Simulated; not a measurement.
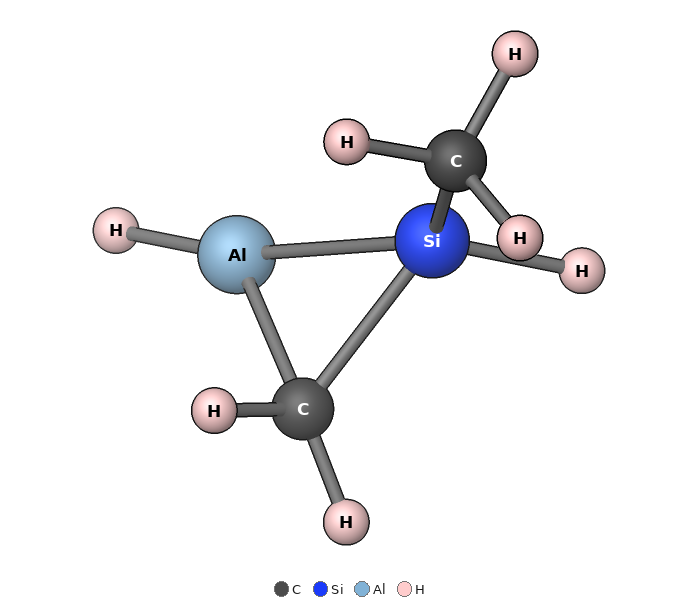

The picture shows the input geometry.

Input file:

```yaml
crystal:
  periodic: [false, false, false]
  atoms:
    - {symbol: C, position_ang: [-1.072461, 1.536712, -0.230898]}
    - {symbol: Si, position_ang: [-0.020032, 0.043655, -0.653546]}
    - {symbol: C, position_ang: [1.200746, -0.657484, 0.639272]}
    - {symbol: Al, position_ang: [0.089174, -2.165690, 0.074613]}
    - {symbol: H, position_ang: [-0.452173, 2.435913, -0.180006]}
    - {symbol: H, position_ang: [-1.568511, 1.403837, 0.732309]}
    - {symbol: H, position_ang: [-1.841879, 1.692463, -0.990652]}
    - {symbol: H, position_ang: [0.685561, 0.257816, -1.951857]}
    - {symbol: H, position_ang: [2.270448, -0.461102, 0.586305]}
    - {symbol: H, position_ang: [0.845316, -0.423585, 1.655852]}
    - {symbol: H, position_ang: [-0.070690, -3.719633, 0.339310]}
basis:
  gaussian: {orbitals: def2-SVP}
hamiltonian: {xc: {name: PBE}}
md: {timestep: 0.5 fs, n_steps: 30, ensemble: nvt_nose_hoover, temperature: 1500, initial_velocities: maxwell_boltzmann, seed: 395}
```

It was started with:

```sh
dft run in.yaml --threads 2 --pin off --events-out ev --progress --plain --max-ram 4352MiB
```

Output (its end):

```
mean field -16643.13579064 eV, -611.6239591833 hartree, gradient 1.2e-5 eV, S^2 0.000000; 1 other end points of the search recorded, 0 dependent functions left out
the calculation of the forces begins
reference -16643.13583263 eV, -611.6239607265 hartree; 23, 23 occupied and 76, 76 virtual orbitals, 1111 factors
md step    30: t =    15.00 fs  T =   671.1 K  F+E_penalty+E_count = -16643.13579064 eV  E_kin = 0.780769 eV  conserved = -16642.36158046 eV  (30 SCF iters)
Total energy: -16643.13583263 eV, -611.6239607265 hartree
Atom 0 at    -1.104128     1.528521    -0.255976 Å, force    -0.869147     0.499224    -0.052354 eV/Å
Atom 1 at    -0.017149     0.002880    -0.685826 Å, force     0.277838     1.440044    -0.555356 eV/Å
Atom 2 at     1.288795    -0.583851     0.772470 Å, force    -0.378183    -0.523022    -1.139597 eV/Å
Atom 3 at     0.022218    -2.156576     0.070767 Å, force     1.506936    -0.310530     0.635221 eV/Å
Atom 4 at    -0.201879     2.131766     0.101374 Å, force    -1.274905     0.125562     0.078815 eV/Å
Atom 5 at    -1.733911     1.116963     0.575635 Å, force     0.409320     0.678357     0.244785 eV/Å
Atom 6 at    -1.895211     2.170566    -0.901316 Å, force     2.031141    -1.508136     0.734069 eV/Å
Atom 7 at     0.618211     0.402190    -2.034534 Å, force     0.098109    -0.440269     0.336672 eV/Å
Atom 8 at     2.369891    -0.658204     0.377354 Å, force    -1.078031    -0.013073     0.364889 eV/Å
Atom 9 at     1.331181    -0.135502     1.811087 Å, force    -0.334833    -0.092807    -0.728164 eV/Å
Atom 10 at     0.419862    -3.729732    -0.024353 Å, force    -0.388245     0.144650     0.081020 eV/Å
Dipole moment:    -0.263566     0.004914     0.140740 e Å
```

The calculation finished and met its thresholds.

The run behind this (11 atoms in its input) took 35 s of wall time on 2 threads of AMD EPYC 9B14. The host was shared, so the time is rough. The program was a development build.
